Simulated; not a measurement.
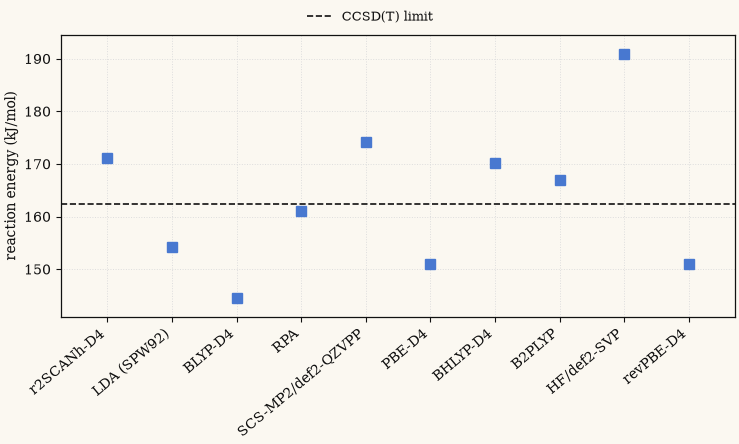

Electronic reaction energy of GeHIClF ([F][GeH]([Cl])[I]) + GeH₃Br ([GeH3][Br]) → Ge₂H₄ClF ([F][GeH]([Cl])[GeH3]) + IBr (BrI) (SMILES in brackets) at several levels (functionals in def2-TZVPP unless a basis is named), isolated molecules at PBE0-D4 triple-zeta geometries, minima by their frequencies, no zero-point or thermal terms. The line is frozen-core CCSD(T) at the basis limit (MP2 extrapolated from triple and quadruple zeta, plus CCSD(T) less MP2 in a smaller set). RPA and B2PLYP hold a correlation term that converges slowly with the basis, so part of the distance to the limit is basis error. No dispersion term is added to B2PLYP. The distance of SCS-MP2/def2-QZVPP and HF/def2-SVP to the limit includes basis error. Core potentials past Kr. The limit lies 9.9 kJ/mol from CCSD(T)/def2-TZVPP, so the line itself is uncertain by a part of that.

> What range do the values span, the line included?

From 144.6 kJ/mol (BLYP-D4) to 190.8 kJ/mol (HF/def2-SVP).

> Give the values.

| level | kJ/mol | less CCSD(T) limit |
| --- | --- | --- |
| r2SCANh-D4 | 171.1 | 8.8 |
| LDA (SPW92) | 154.2 | −8.1 |
| BLYP-D4 | 144.6 | −17.8 |
| RPA | 161.0 | −1.4 |
| SCS-MP2/def2-QZVPP | 174.2 | 11.9 |
| PBE-D4 | 151.0 | −11.3 |
| BHLYP-D4 | 170.3 | 7.9 |
| B2PLYP | 167.0 | 4.7 |
| HF/def2-SVP | 190.8 | 28.5 |
| revPBE-D4 | 151.0 | −11.3 |
| CCSD(T) limit | 162.3 | 0.0 |

Known limits of this run: no scalar relativity up to krypton; outer-core shells are correlated without core-valence functions, which makes the correlated values less sure; spin-orbit coupling is left out, and with I it can shift these values.
